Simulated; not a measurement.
**Al2 (triplet): trial inputs and their diagnosis at distance Al1–Al2 = 3.488 Å**

2 inputs are run for Al2 (triplet) as typed; the log has to tell whether the result can be used and what must change.

The runs use an electronic-structure code, Gaussian basis; the settings change from run to run.

22 further runs of the same task are left out: 13 that didn't finish, 9 set aside as unsound or not needed.

### Step 1. What is computed

The geometry derives from a PBE0/def2-TZVP stationary point (not a proven minimum). One bond is set to the value named and the two fragments are kept rigid.

2 atoms, charge 0, spin multiplicity 3.

Atoms are counted from 1 here; the program's logs count them from 0.

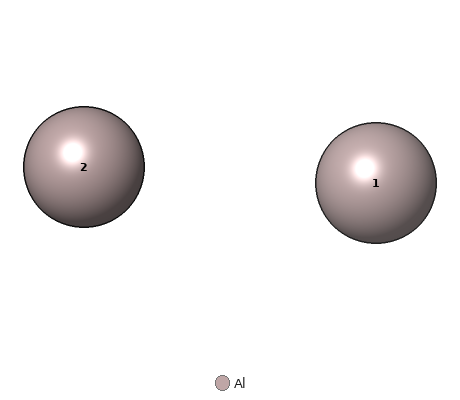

The geometry (aluminium light grey); atoms are numbered from 1 in the order of the file.

### Step 2. Try 1

File in.yaml:

```yaml
crystal:
  periodic: [false, false, false]
  atoms:
    - {symbol: Al, position_ang: [0.000000, 0.000000, 0.000000]}
    - {symbol: Al, position_ang: [0.000000, 0.000000, 3.488000]}
basis:
  gaussian: {orbitals: pcseg-2, fitting: {mean_field: def2-universal-jkfit}}
magnetization: {spin_polarized: false, initial_magnetization: 2}
correlation: {active_space: {ras: {orbitals: [2, 2, 54], electrons: 6, max_holes: 2, max_particles: 2}, fixed_orbitals: true}}
scf: {lower_state_search: off}
nroots: 3
```

Launch:

```sh
dft run in.yaml --threads 1 --pin off --events-out ev --progress --plain --max-ram 2393MiB
```

Standard output:

```text
Error: YAML parse error: error: line 11 column 1: unknown field `nroots`, expected one of crystal, accuracy, basis, kpoints, hamiltonian, magnetization, projection, total_charge, correlation, batch, efield, external_charges, scf, relax, neb, saddle, md, ramp, phonons, dielectric, real_time, elastic, magnetic_configurations, gw, evaluate, workflow, output, checkpoint, execution
  --> <input>:11:1
   |
 9 | correlation: {active_space: {ras: {orbitals: [2, 2, 54], electron…
10 | scf: {lower_state_search: off}
11 | nroots: 3
   | ^ unknown field `nroots`, expected one of crystal, accuracy, basis, kpoints, hamiltonian, magnetization, projection, total_charge, correlation, batch, efield, external_charges, scf, relax, neb, saddle, md, ramp, phonons, dielectric, real_time, elastic, magnetic_configurations, gw, evaluate, workflow, output, checkpoint, execution
```

Run time: 0.03 s. Hardware: 1 thread of Arm Neoverse V1, shared host.

What is wrong: The run was refused. The input holds a key that the program doesn't read here. To mend it, remove it or spell it as the reference does.

### Step 3. Try 2

File in.yaml:

```yaml
crystal:
  periodic: [false, false, false]
  atoms:
    - {symbol: Al, position_ang: [0.000000, 0.000000, 0.000000]}
    - {symbol: Al, position_ang: [0.000000, 0.000000, 3.488000]}
basis:
  gaussian: {orbitals: cc-pVDZ}
correlation: {method: sc_nevpt2, electrons: outside_noble_gas, active_space: {window: {electrons: 4, orbitals: 4}}}
scf: {lower_state_search: off}
magnetization: {spin_polarized: true, initial_magnetization: 2}
```

The command is unchanged.

Standard output:

```text
Error: invalid value for `correlation.active_space`: it starts from restricted Hartree–Fock orbitals; set hamiltonian.xc: hf without magnetization.spin_polarized
```

Run time: 0.03 s. Hardware: 1 thread of Arm Neoverse V1, shared host.

What is wrong: The run was refused. An active space is asked on unrestricted orbitals. Fix: drop spin_polarized: true.

### Step 4. Summary

```tsv
try	level	ended	cause	time
1	CISD/pcseg-2	refused	the input holds a key that the program doesn't read here	0.03 s
2	NEVPT2(4,4)/cc-pVDZ	refused	an active space is asked on unrestricted orbitals	0.03 s
```

2 refused.
